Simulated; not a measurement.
# Cl on Cu(100): the work function

The potential energy of an electron, averaged over planes parallel to the surface, for a clean slab of Cu(100) and one with Cl on its upper face (PBE). Zero is each slab's Fermi level.

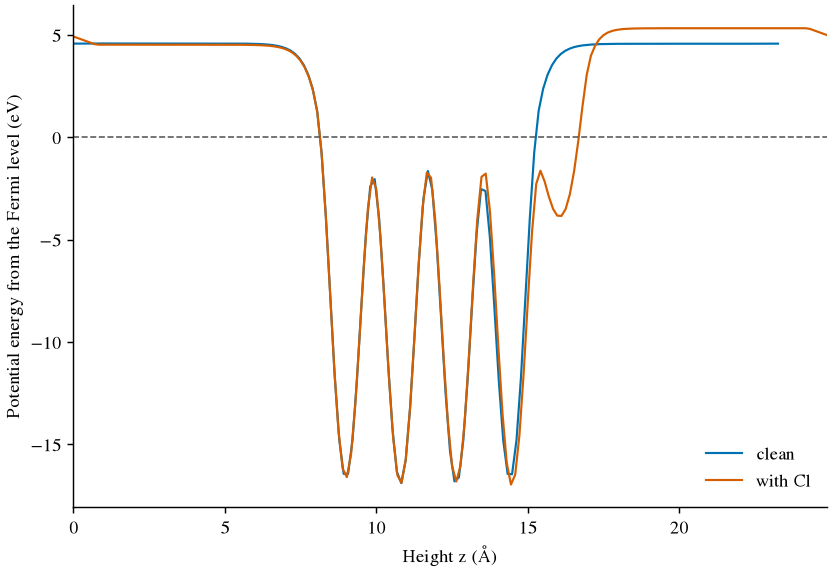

There is one Cl atom to 13.0 Å² of surface. Cl raises the work function of the covered face from 4.57 to 5.33 eV; the bare lower face of the same slab stays at 4.52 eV. A rise means that the layer carries a dipole with its negative end outwards, of 0.05 e Å for each adsorbate. The slopes at the cell's edges are the counter-step of the dipole correction.

Values given without a source come from calculations.

What the underlying runs cost (PBE, cutoff 420 eV), all on 4 threads of Arm Neoverse V1, shared host:

| run | formula | atoms | k-mesh | wall time |
| --- | --- | --- | --- | --- |
| relaxation of atoms | Cu | 4 | 12×12×1 | 19 s |
| relaxation of atoms and DOS | Cu8Cl | 18 | 6×6×1 | 2.7 min |
